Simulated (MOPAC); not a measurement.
# C2H3ClSi (SMILES ClC1=C[SiH2]1) at PM6-D3

Aim: the vertical ionisation energy of C2H3ClSi at PM6-D3, from 2 runs. 

Program for the calculation: MOPAC 23.2.5.

5 further runs of the same task are left out: 5 set aside as unsound or not needed.

### 1 Starting point

The species is C2H3ClSi (7 atoms), meant as a singlet with charge 0. SMILES: `ClC1=C[SiH2]1`. The shape was relaxed beforehand at PM6-D3.

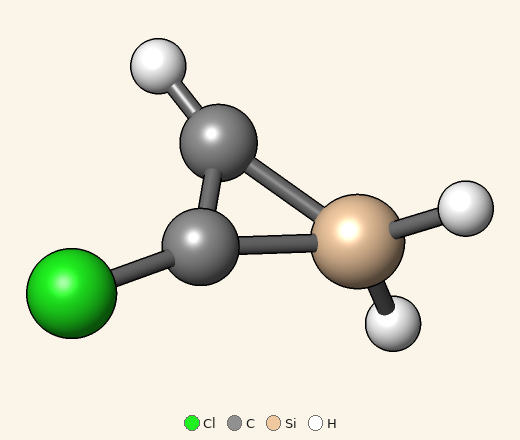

The structure, seen from a chosen angle (chlorine green, carbon grey, silicon light orange, hydrogen white).

### 2 The harmonic vibrations at PM6-D3

File mol.mop:

```
PM6-D3 FORCE THERMO AUX(PRECISION=6) THREADS=1
C2H3ClSi

Cl    -1.131972 1    -2.312065 1     0.442538 1
C     -0.425814 1    -0.804506 1     0.136874 1
C      0.811871 1    -0.337285 1     0.467832 1
Si    -0.166163 1     0.894334 1    -0.431593 1
H      1.633432 1    -0.782521 1     0.988517 1
H     -0.800765 1     2.018767 1     0.250029 1
H      0.073396 1     1.185027 1    -1.842191 1
```

Started as:

```console
$ mopac mol.mop
```

mol.out:

```text
MOPAC v23.2.5
PM6-D3 CALCULATION RESULTS
[...]
           Empirical Formula: C2 H3 Cl Si  =     7 atoms
      MOLECULAR POINT GROUP   :   Cs
[...]
 DIPOLE           X         Y         Z       TOTAL
 POINT-CHG.     3.075    -1.368     0.000     3.366
 HYBRID        -0.710     0.722    -0.000     1.013
 SUM            2.365    -0.646     0.000     2.451
          GRADIENT NORM =   0.00392
[...]
          ZERO POINT ENERGY      23.099 KCAL/MOL
[...]
 FREQUENCY           277.05         C 3 -- Si4         +22.7% (206.9%)      0.2%
[...]
 FREQUENCY           294.05         Cl1 -- C 2         +21.6% ( 96.8%)      0.0%
[...]
 FREQUENCY          1640.97         C 2 -- C 3         +45.0% ( 98.3%)     99.8%
[...]
 FREQUENCY          2135.10         Si4 -- H 7         +49.5% ( 70.4%)     96.9%
[...]
 FREQUENCY          2137.20         Si4 -- H 7         +49.7% ( 71.1%)     98.2%
[...]
 FREQUENCY          2781.07         C 3 -- H 5         +96.6% (100.0%)     99.9%
[...]
   TEMP. (K)   PARTITION FUNCTION   H.O.F.    ENTHALPY  HEAT CAPACITY ENTROPY
                                   KCAL/MOL   CAL/MOLE    CAL/K/MOL  CAL/K/MOL
 298.00  VIB.     0.2641D+01                  1207.8585    10.3556     5.9832
         ROT.     0.9189D+05                   888.2803     2.9808    25.6913
         INT.     0.2427D+06                  2096.1388    13.3364    31.6745
         TRA.     0.8335D+27                  1480.4672     4.9680    39.4210
         TOT.                       38.196    3576.6059    18.3044    71.0955
 200.00  VIB.     0.1462D+01                   398.6191     6.0314     2.7477
         ROT.     0.5052D+05                   596.1613     2.9808    24.5026
[...]
           FORCE CONSTANT IN CARTESIAN COORDINATES (Millidynes/A)
    ATOM   CHEMICAL       X               Y               Z
   NUMBER   SYMBOL  FORCE CONSTANT  FORCE CONSTANT  FORCE CONSTANT
      1      Cl        4.228940        0.282788        0.163630
      2       C       10.105471        5.972029        1.045990
      3       C        5.238576       12.185923        1.505181
      4      Si        5.869512        4.747417        4.241890
      5       H        0.556937        4.242778        0.382935
      6       H        0.666873        0.557619        1.887112
      7       H        0.666860        0.557586        1.887158
[...]
 * JOB ENDED NORMALLY *
[...]
```

Run time: 0.16 s. Hardware: 1 thread of Arm Neoverse V2, shared host.

### 3 The doublet cation: the energy at PM6-D3

File input.mop:

```
PM6-D3 CHARGE=1 UHF DOUBLET DISP 1SCF AUX(PRECISION=6) T=10M THREADS=1
C2H3ClSi

Cl -1.131972 1 -2.312065 1 0.442538 1
C -0.425814 1 -0.804506 1 0.136874 1
C 0.811871 1 -0.337285 1 0.467832 1
Si -0.166163 1 0.894334 1 -0.431593 1
H 1.633432 1 -0.782521 1 0.988517 1
H -0.800765 1 2.018767 1 0.250029 1
H 0.073396 1 1.185027 1 -1.842191 1
```

Started as:

```console
$ mopac input.mop
```

input.out, shortened:

```text
MOPAC v23.2.5
PM6-D3 CALCULATION RESULTS
[...]
           Empirical Formula: C2 H3 Cl Si  =     7 atoms
      MOLECULAR POINT GROUP   :   Cs
[...]
     SCF FIELD WAS ACHIEVED
[...]
                              SUM =        252.93113 KCAL/MOL = FINAL HEAT OF FORMATION
          TOTAL ENERGY            =       -602.01490 EV
          ELECTRONIC ENERGY       =      -1662.12671 EV
          CORE-CORE REPULSION     =       1060.11181 EV
          COSMO AREA              =        123.44 SQUARE ANGSTROMS
          COSMO VOLUME            =        112.87 CUBIC ANGSTROMS
          IONIZATION POTENTIAL    =         15.325654 EV
          ALPHA SOMO LUMO (EV)    =        -15.533 -5.649
          BETA  SOMO LUMO (EV)    =        -15.326 -8.824
          NO. OF ALPHA ELECTRONS  =         11
          NO. OF BETA  ELECTRONS  =         10
          MOLECULAR WEIGHT        =         90.5842         POINT GROUP:  Cs
[...]
                             CARTESIAN COORDINATES
   1   Cl       -1.131972000    -2.312065000     0.442538000
   2    C       -0.425814000    -0.804506000     0.136874000
   3    C        0.811871000    -0.337285000     0.467832000
   4   Si       -0.166163000     0.894334000    -0.431593000
   5    H        1.633432000    -0.782521000     0.988517000
   6    H       -0.800765000     2.018767000     0.250029000
   7    H        0.073396000     1.185027000    -1.842191000
           Empirical Formula: C2 H3 Cl Si  =     7 atoms
      MOLECULAR POINT GROUP   :   Cs
[...]
              NET ATOMIC CHARGES AND DIPOLE CONTRIBUTIONS
  ATOM NO.   TYPE          CHARGE      No. of ELECS.   s-Pop       p-Pop       d-Pop
    1         Cl           0.418355        6.5816     1.98641     4.58829     0.00694
    2          C          -0.257008        4.2570     1.23738     3.01963
    3          C          -0.171484        4.1715     1.21182     2.95966
    4         Si           0.777563        3.2224     1.13390     1.51564     0.57290
    5          H           0.195756        0.8042     0.80424
    6          H           0.018596        0.9814     0.98140
    7          H           0.018223        0.9818     0.98178
 DIPOLE           X         Y         Z       TOTAL
 POINT-CHG.     0.514     3.126    -1.028     3.330
 HYBRID         0.372    -1.582     0.789     1.807
 SUM            0.886     1.544    -0.240     1.796
[...]
                    (S**2)  =    0.774218
[...]
 * JOB ENDED NORMALLY *
[...]
```

Wall time 0.04 s (1 thread of Arm Neoverse V2, shared host).

### 4 Results

Level: PM6-D3.

| quantity | value |
| --- | --- |
| run 2, PM6-D3: heat of formation | 38.2 kcal/mol |
| run 2, PM6-D3: lowest harmonic wavenumber | 277 cm⁻¹ |
| run 2, PM6-D3: highest harmonic wavenumber | 2781 cm⁻¹ |
| run 2, PM6-D3: zero-point energy | 96.6 kJ/mol |
| doublet cation: total energy | -22.12364 Eh |
| doublet cation: HOMO energy (over α and β) | -15.33 eV |
| doublet cation: LUMO energy (over α and β) | -8.82 eV |
| doublet cation: dispersion energy | -5.31 kJ/mol |
| doublet cation: heat of formation | 252.9 kcal/mol |
| doublet cation: ⟨S²⟩ | 0.774 |
| vertical ionisation energy (to the doublet cation) | 9.312 eV |

In words: Removing an electron at fixed nuclei costs 9.31 eV (898 kJ/mol). All 15 modes (run 2, PM6-D3) are real, so the shape is a minimum at this level.
